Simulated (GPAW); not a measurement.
# Polarising honeycomb SbBi monolayer with a field along the normal

The dipole of the cell at several fields, atoms fixed. What does the strongest field give, and what length does the slope stand for?

How it was computed: GPAW 26.7.0, plane waves (400 eV), PAW setups, PBE, 9×9 mesh, a dipole layer in the vacuum; geometry relaxed without an applied field with GPAW. The cell's area is 15.51 Å², and e/ε0 = 180.95 V Å.

What came out, but for one run:

```tsv
field (V/Å)	dipole (e Å)
−0.2	−0.1271
−0.1	−0.0874
−0.05	−0.0675
0.05	−0.0277
0.1	−0.0078
0.2	0.0322
0.3	?
```

Q: What is the dipole at 0.3 V/Å?

**Working.** A line through the 6 points has the slope α = 0.398 e Å per V/Å and the intercept p₀ = −0.0476 e Å (r.m.s. residual 7.2e−05). At 0.3 V/Å it gives p = −0.0476 + 0.398 × 0.3 = 0.0719 e Å; the run gives 0.0723 e Å, so the response stays linear to 0.3 % of the induced part. Dividing by ε0 and the area: α/(ε0 A) = 0.398 × 180.95 / 15.51 = 4.65 Å, against 1.68 Å between the outer nuclei. For a gapped layer this length is t(1 − 1/ε), so it fixes ε only once a thickness t is chosen.

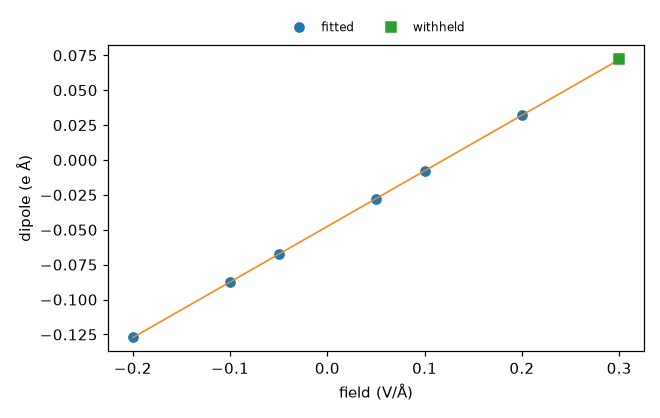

The line and the withheld run.

Caveats: This is the electronic response alone; ions that move would add to it in polar layers. No run was spin-polarised, so magnetic states weren't tested. Spin-orbit coupling is left out, which matters for the heavier atoms here. Layers with unlike faces were relaxed with their cell in a fully periodic cell without the dipole layer, so their atoms felt a small spurious field.

Wall times in the study that this comes from, which may hold more runs than are used here (GPAW, PBE, BiSb, 2 atoms, k-mesh 9×9), all on 1 thread of Arm Neoverse V2, shared host:

| run | cutoff | runs | wall time |
| --- | --- | --- | --- |
| relaxation | 600 eV | 1 | 97 s |
| whole script | 400 eV | 8 | 19 to 63 s each |

[Logs are printed without paths, hosts, clocks, repeated set-up lines and the standing remarks that a program may print on its own settings, such as how far it seeks lower states.]
